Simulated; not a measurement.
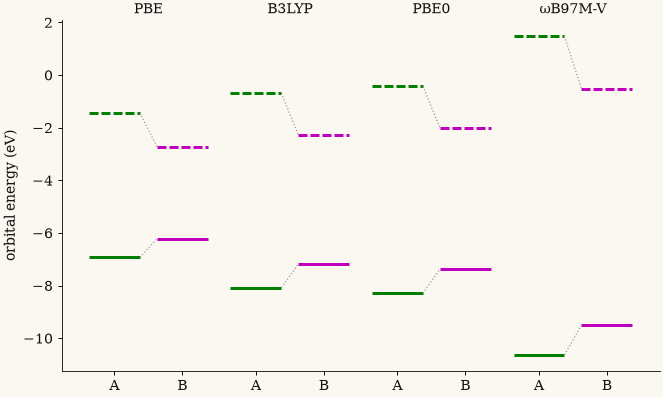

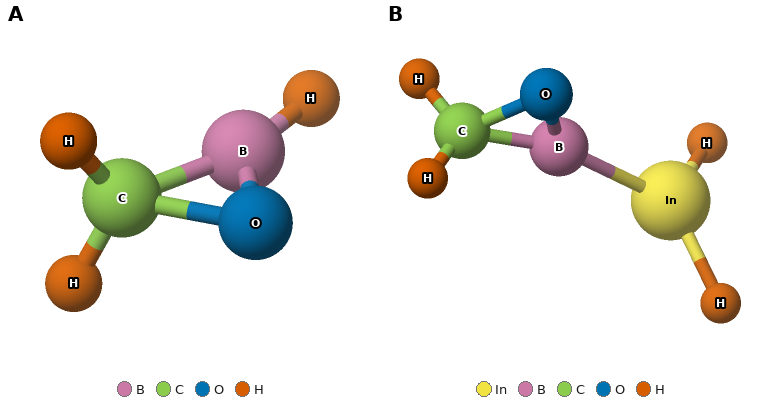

One change: A, CH₃BO (SMILES B1CO1), becomes B, CH₄BInO (SMILES [InH2][B]1CO1). H on B is replaced by InH₂. HOMO (solid) and LUMO (dashed) computed in def2-TZVPP at PBE0-D4/def2-TZVP geometries, both minima by their frequencies, gas phase. Empty levels above zero depend strongly on the basis.

### What does the change do to HOMO and LUMO?

PBE: the HOMO rises by 0.70 eV, the LUMO falls by 1.28 eV, and the separation goes from 5.49 to 3.50 eV. B3LYP: the HOMO rises by 0.90 eV, the LUMO falls by 1.61 eV, and the separation goes from 7.39 to 4.89 eV. PBE0: the HOMO rises by 0.93 eV, the LUMO falls by 1.59 eV, and the separation goes from 7.87 to 5.36 eV. ωB97M-V: the HOMO rises by 1.13 eV, the LUMO falls by 2.00 eV, and the separation goes from 12.11 to 8.98 eV.

### Do the functionals agree on the effect?

They agree on the direction for both levels; the HOMO shift lies between 0.70 and 1.13 eV and the LUMO shift between −2.00 and −1.28 eV, while the separations themselves differ by up to 6.6 eV between functionals.

Known limits of this run: core potentials past krypton; spin-orbit coupling is left out, and with In it can shift these values.
